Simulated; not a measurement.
The protactinium ion Pa⁴⁺; electrons: [Rn] 5f1 (5f5/2: 1). Computed with the in-house radial solver: Dirac Kohn-Sham, HCTH/407, spin-unpolarised, spherical densities, finite nucleus.

Wanted: the large and small radial components of the 6p1/2 spinor.

The spinor has κ = 1: the large component has l = 1 and 4 radial nodes (r = 0.0533, 0.157, 0.367 and 0.835 bohr), the small one has l = 0. The small component carries 0.024 % of the norm; ⟨r⟩ = 1.63 bohr and the eigenvalue is −63.9 eV.

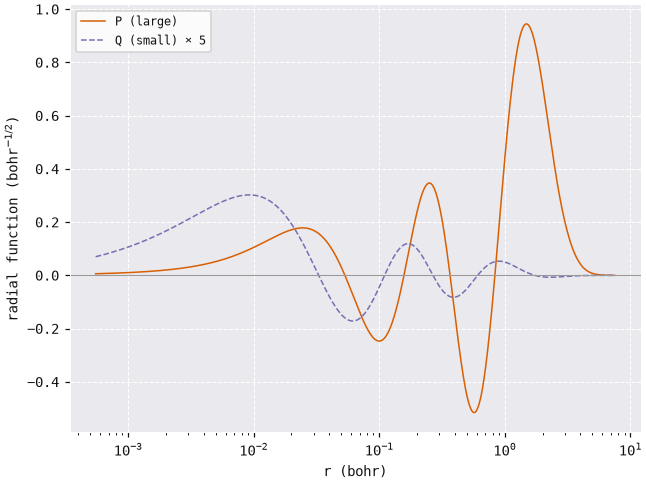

Cost: the run behind this took 0.24 s (wall time) on one thread (processor not recorded).
